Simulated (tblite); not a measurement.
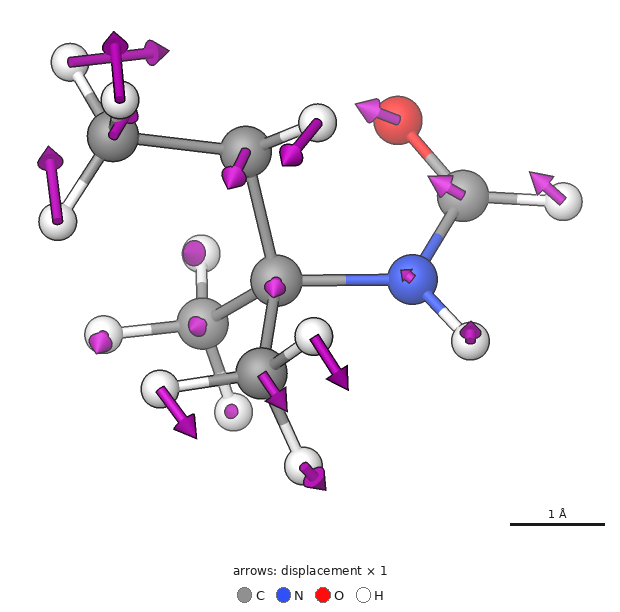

This is a relaxation of C$_{6}$H$_{12}$NO (multiplicity 2). The starting structure is drawn; purple arrows show the displacements, at their true length. The two geometries are superimposed by the best rigid fit.

A ball-and-stick model, seen at a tilt.

Theory: tblite 0.8.0, GFN2-xTB geometry optimisation, gas phase. 

Atoms of which element are displaced furthest, and by how much?

Hydrogen: up to 1.28 Å, against 0.70 Å for carbon.

What happened in the run?

Over 213 geometry steps the energy falls by 86.2 kJ/mol. An H atom moves most after the best rigid fit: 1.28 Å. By element the largest moves are H 1.28 Å, C 0.70 Å, O 0.57 Å, N 0.17 Å. Some distances before and after: C–N 1.424 → 1.341 Å, C–O 1.259 → 1.206 Å, H–N 1.053 → 1.008 Å, C–H 1.132 → 1.088 Å. Among the angles between lasting bonds that change: C–C–C 114.4° → 124.0°, C–C–H 108.1° → 115.9°, C–C–H 114.9° → 109.8°. Cost: 1.4 s on 1 thread of Arm Neoverse V1 (shared host).
